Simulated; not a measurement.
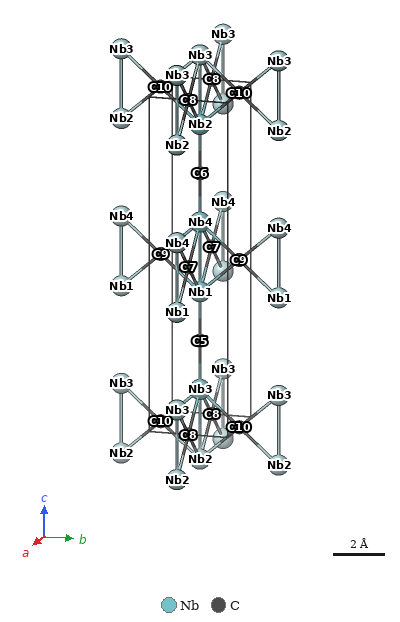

**Figure 1.** The structure (ball-and-stick view of the cell of the calculation, seen slightly off an axis; neighbours outside the cell are drawn fainter; atoms are numbered from 1 in the order of the input).

**Run report: Nb₂C₃, single-point calculation**

System: Nb₂C₃ (P4/mmm, 10 atoms in the cell).
Method: DFT PBE, scalar-relativistic, plane waves, PAW, no spin polarisation.

The structure was made by a generator, so it may or may not be a known phase. Figures and captions count atoms from 1; the log counts them from 0 in places.

**Input file**
```yaml
crystal:
  lattice:
    - [3.2687649775, 0.0, 0.0]
    - [0.0, 3.2687649775, 0.0]
    - [0.0, 0.0, 13.8279063006]
  atoms:
    - { symbol: Nb, position: [0.5, 0.5, 0.3959367027] }
    - { symbol: Nb, position: [0.5, 0.5, 0.8959367027] }
    - { symbol: Nb, position: [0.5, 0.5, 0.1040632973] }
    - { symbol: Nb, position: [0.5, 0.5, 0.6040632973] }
    - { symbol: C, position: [0.5, 0.5, 0.25] }
    - { symbol: C, position: [0.5, 0.5, 0.75] }
    - { symbol: C, position: [0.0, 0.5, 0.5] }
    - { symbol: C, position: [0.0, 0.5, 0.0] }
    - { symbol: C, position: [0.5, 0.0, 0.5] }
    - { symbol: C, position: [0.5, 0.0, 0.0] }
basis:
  ecutwfc: 420
kpoints:
  mp_grid: { grid: [6, 6, 2] }
hamiltonian:
  xc: pbe
scf:
  occupations: { method: gaussian, width: 0.2 }
  lower_state_search: "off"
output:
  forces: true
  stress: true
  eigenvalues: true
```

Run on 1 thread of AMD EPYC (Zen 3), 189 GiB of memory available, shared host.

Launched with:
```bash
dft run input.yaml --threads 1 --pin off --max-ram 2560MiB --backend cpu --events-out ev --progress --plain --runs-dir out
```

**The program's output**
```
Engine: dft, x86_64-unknown-linux-gnu
Pseudopotentials: kind: paw
Pseudopotential: Nb, paw, valence charge 13, recommended cutoff 420 eV (normal), Nb.paw
Pseudopotential: C, paw, valence charge 4, recommended cutoff 420 eV (normal), C.paw
Functional definition: PBE
  parameter kappa = 0.804
  parameter beta = 0.06672455060314922
  exchange = pbe_x(kappa = kappa, mu = beta*pi^2/3)
  correlation = pbe_c(beta = beta)
Crystal: 10 atoms, lattice volume = 147.749 Å³
Basis set: ecut = 420 eV, 2935 PW (Γ), exchange–correlation on 48×48×192 points (8 copies of the dense FFT grid, shifted against one another)
Bands: 48, of which v1, the nominal top of the filled ones, is band 38 counted from 1 (37 counted from 0)
Symmetry: 32 space group operations
Space group: P4/mmm (ITA 123), of the structure as read, at distance tolerance 5.3e-5 Å
k-points: 20 of 72
Non-local potential: Nb, projectors of the file, l = 0: 3, l = 1: 2, l = 2: 2, l = 3: 1
Non-local potential: C, projectors of the file, l = 0: 2, l = 1: 2, l = 2: 1
PAW form: soft (Blöchl's): semilocal exchange-correlation on the pseudo side does not see the compensation charge
PAW one-centre angular grid: Nb, 590 points (default); XC on 64 Gauss nodes
PAW one-centre angular grid: C, 110 points (default); XC on 64 Gauss nodes
Initial density: superposition of atomic densities (neutral atoms: chi_scale 0, normalization atom), corrected by the library's trained network
Initial wavefunctions: pseudopotential atomic-orbital guess
Functional: x = pbe(κ = 0.804, μ = 0.2195149727645171), c = pbe(β = 0.06672455060314922)
SCF iter   1: F=—  HF=-19703.208854 eV  |F-HF|=—  |Δ(HF+E_count)|=         —  Δρ=1.28e-2  dr2=4.87e-1  ethr=1.77e-3  ⟨swp⟩=5.0  Hψ=3689  notcnv=0
preconditioner: auto → LDOS  [metal: Δε(μ)=0.060 eV  Ē_g=6.561 eV  σ=0.200 eV  W_gap=0.17  n_scr=38 (ndim 8)  ℏωp=20.3 eV  f_vac=0.015  D(μ)=6.45/eV (n_scr^D=60)  β→1.0]
SCF iter   2: F=—  HF=-19703.161006 eV  |F-HF|=—  |Δ(HF+E_count)|=   4.78e-2  Δρ=6.40e-3  dr2=1.46e-1  ethr=6.41e-4  ⟨swp⟩=2.0  Hψ=1539  notcnv=0  defer=11
SCF iter   3: F=—  HF=-19703.141760 eV  |F-HF|=—  |Δ(HF+E_count)|=   1.92e-2  Δρ=1.36e-3  dr2=5.22e-3  ethr=1.92e-4  ⟨swp⟩=2.0  Hψ=1432  notcnv=0  defer=11
SCF iter   4: F=—  HF=-19703.141052 eV  |F-HF|=—  |Δ(HF+E_count)|=   7.08e-4  Δρ=3.98e-4  dr2=3.26e-4  ethr=6.87e-6  ⟨swp⟩=2.0  Hψ=1558  notcnv=0  defer=11
SCF iter   5: F=—  HF=-19703.141101 eV  |F-HF|=—  |Δ(HF+E_count)|=   4.90e-5  Δρ=1.41e-4  dr2=3.99e-5  ethr=4.29e-7  ⟨swp⟩=2.1  Hψ=1489  notcnv=0  defer=11
SCF iter   6: F=—  HF=-19703.141127 eV  |F-HF|=—  |Δ(HF+E_count)|=   2.60e-5  Δρ=3.12e-5  dr2=1.59e-6  ethr=5.24e-8  ⟨swp⟩=2.1  Hψ=1452  notcnv=0
SCF iter   7: F=-19703.141129 eV  HF=-19703.141129 eV  |F-HF|=2.97e-8  |Δ(HF+E_count)|=   1.61e-6  Δρ=6.67e-6  dr2=7.06e-8  ethr=1.32e-10  ⟨swp⟩=8.6  Hψ=4346  notcnv=0
SCF 1 converged in 7 iterations: F = -19703.141129 eV  dr2 = 7.06e-8
  greatest PAW one-centre occupation: 0.998 electrons in one spin orbital (limit 2), on the Nb atom at site 3 (counted from 0), in its partial waves of l = 0
```

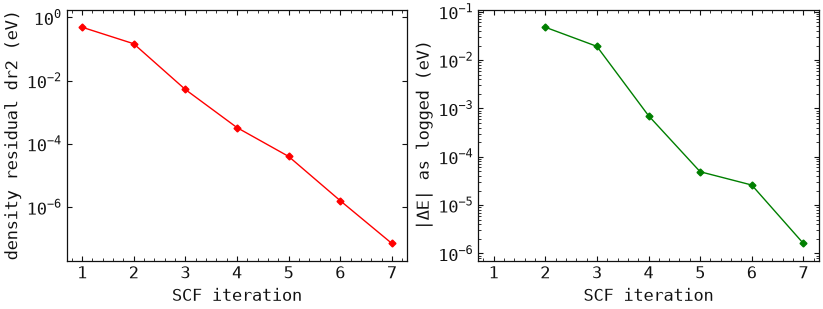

**Figure 2.** Convergence of the self-consistent field: density residual dr2 and size of the energy change against the SCF iteration. The residual falls at every step.

```
SCF converged after 7 iterations
Free energy (F): -19703.141129 eV
Harris-Foulkes:  -19703.141129 eV  (|F-HF|=2.97e-8)
Internal energy: -19703.007928 eV  (E = F + TS)
E sigma→0 (E₀):  -19703.074529 eV
Entropy (-TS):   -0.133200 eV (-13.320 meV/atom)
Fermi energy:    10.635180 eV
--- Per-component energies (eV) ---
  E_band       = -590.013675
  E_kinetic    = 2084.307423
  E_local      = -5432.063305  (includes V_loc(G=0)·N_el)
  E_nonlocal   = 638.514828
  E_hartree    = 1889.301092
  E_xc         = -982.408760
  E_vxc        = -1198.054631  (∫ρ·V_xc dr)
  E_paw        = -12882.110019  (= ΣΔE_a)
  E_vpaw       = -461.326856  (= ΣTr[D̂ρ^β])
  E_aug_tail   = 0.000039  (compensation charges beyond the density's cutoff)
  E_ewald      = -5018.549227
  E_smearing   = -0.133200  (= −TS)
  E_closure    = 0.000000  (closes the sum)
  Σ components = -19703.141129   (vs F -19703.141129, Δ=0.00e0)
--- Forces (eV/Å), atoms counted from 1 ---
  atom   1  Nb    -0.00000000     0.00000000     0.12507374
  atom   2  Nb    -0.00000000     0.00000000     0.12507374
  atom   3  Nb     0.00000000    -0.00000000    -0.12507374
  atom   4  Nb    -0.00000000     0.00000000    -0.12507374
  atom   5  C      0.00000000     0.00000000     0.00000000
  atom   6  C      0.00000000     0.00000000     0.00000000
  atom   7  C     -0.00000000    -0.00000000     0.00000000
  atom   8  C     -0.00000000    -0.00000000     0.00000000
  atom   9  C     -0.00000000    -0.00000000     0.00000000
  atom  10  C     -0.00000000    -0.00000000     0.00000000
  max |Σ_I F_I| component: 2.78e-17 eV/Å
--- Stress (GPa, compression-positive) ---
        0.211213      -0.000000      -0.000000
       -0.000000       0.211213      -0.000000
       -0.000000      -0.000000      -0.217073
  P = ⅓ Tr σ = 0.0685 GPa (0.685 kbar)
--- Band table (eV; the first three rows and the last of 20) ---
  k-point 0: bands = ["-44.3169", "-44.3168", "-44.2598", "-44.2597", "-20.7802", "-20.7630", "-20.3740", "-20.3740", "-20.3721", "-20.3721", "-20.2925", "-20.2925", "-20.2905", "-20.2905", "-20.2113", "-20.1915", "-2.5776", "-2.4768", "1.4186", "1.6142", "2.8542", "2.8570", "5.1401", "5.2773", "5.4151", "5.4151", "5.4850", "5.4850", "6.4788", "6.4966", "7.2631", "8.2767", "8.4561", "9.7730", "10.3589", "10.3589", "11.2341", "11.2341", "12.5134", "12.5134", "12.6526", "12.6860", "12.6984", "12.7847", "12.8240", "12.9577", "12.9577", "13.0718"]
  k-point 1: bands = ["-44.3168", "-44.3168", "-44.2598", "-44.2598", "-20.7717", "-20.7717", "-20.3731", "-20.3731", "-20.3731", "-20.3731", "-20.2915", "-20.2915", "-20.2915", "-20.2915", "-20.2012", "-20.2012", "-2.5281", "-2.5281", "1.5168", "1.5168", "2.8556", "2.8556", "5.2046", "5.2046", "5.4495", "5.4495", "5.4495", "5.4495", "6.4878", "6.4878", "7.5879", "7.5879", "9.2732", "9.2732", "10.7036", "10.7036", "10.7036", "10.7036", "12.6921", "12.6921", "12.7171", "12.7171", "12.8556", "12.8556", "12.8556", "12.8556", "13.0790", "13.0790"]
  k-point 2: bands = ["-44.3111", "-44.3110", "-44.2541", "-44.2540", "-20.7679", "-20.7512", "-20.4550", "-20.4528", "-20.3699", "-20.3678", "-20.3675", "-20.3656", "-20.2869", "-20.2850", "-20.2012", "-20.1818", "-2.3236", "-2.2303", "1.5794", "1.5977", "2.1298", "2.2449", "5.5049", "5.6042", "5.6194", "5.6935", "5.8811", "6.1021", "6.7180", "6.7318", "7.7599", "8.3579", "8.5082", "9.3031", "10.0359", "10.4248", "10.7018", "10.8373", "11.0810", "11.4252", "12.0977", "12.3077", "12.5557", "12.6437", "12.6680", "12.9072", "13.3444", "13.4371"]
  k-point 19: bands = ["-44.2708", "-44.2708", "-44.2142", "-44.2142", "-20.6686", "-20.6686", "-20.6581", "-20.6581", "-20.6581", "-20.6581", "-20.5626", "-20.5626", "-20.5626", "-20.5626", "-20.1280", "-20.1280", "0.3139", "0.3139", "0.3139", "0.3139", "2.2597", "2.2597", "3.9645", "3.9645", "4.7890", "4.7890", "7.5394", "7.5394", "7.5394", "7.5394", "8.9814", "8.9814", "9.1227", "9.1227", "9.1227", "9.1227", "9.4728", "9.4728", "11.5899", "11.5899", "11.9560", "11.9560", "12.8588", "12.8588", "12.8588", "12.8588", "13.8261", "13.8261"]
```

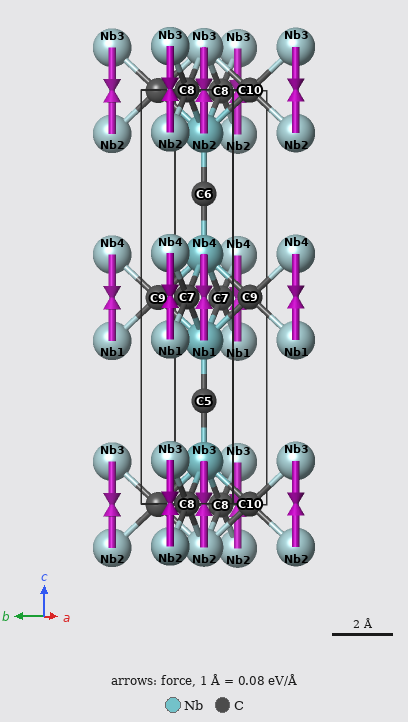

**Figure 3.** Forces on the atoms as pink arrows (ball-and-stick view of the cell of the calculation, seen at an oblique angle; neighbours outside the cell are drawn fainter; atoms are numbered from 1 in the order of the input). The largest act on all 4 Nb atoms (0.13 eV/Å). The geometry is not a stationary point of this energy.

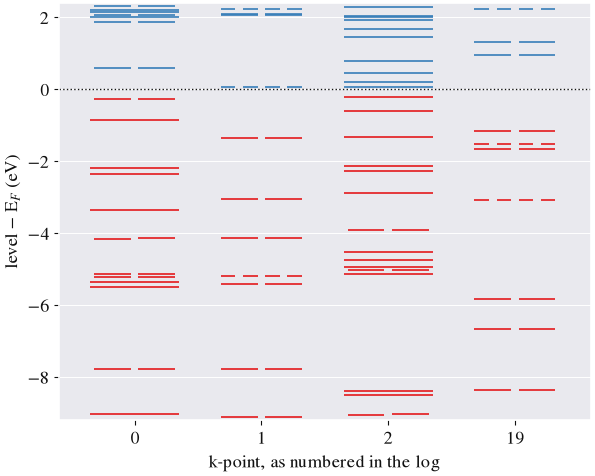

**Figure 4.** Kohn–Sham levels near the Fermi level (dotted) at the few k-points that the log prints; levels within 0.02 eV of each other stand side by side. The system is metallic on the full mesh.

**Results in brief**

| quantity | value |
| --- | --- |
| outcome | converged |
| space group (tolerance 0.01 Å) | P4/mmm (123) |
| electrons treated | 76 |
| free energy | −19703.1411 eV |
| Fermi energy | 10.635 eV |
| gap on the k-point mesh | none (metallic) |
| pressure | 0.07 GPa |
| largest force (length of the vector) | 0.125 eV/Å |
| wall time | 11 s |
| peak memory | 0.45 GiB |
